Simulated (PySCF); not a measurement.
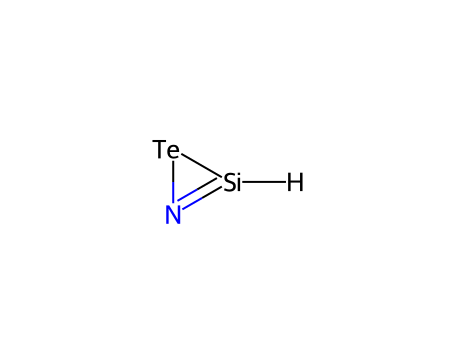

(Drawn from a calculation with PySCF.)

Write the SMILES.

Answer. N1=[SiH][Te]1

Give the formula, hydrogens included.

Answer. HNSiTe.

An optimisation with PBE0-D4/def2-TZVP gave a structure of which point group?

Answer. Cs.

The PBE0-D4/def2-TZVP relaxation behind this (4 atoms in its input) took 68 s on 2 threads of Arm Neoverse V1. The host was shared with other jobs, which can slow a run.
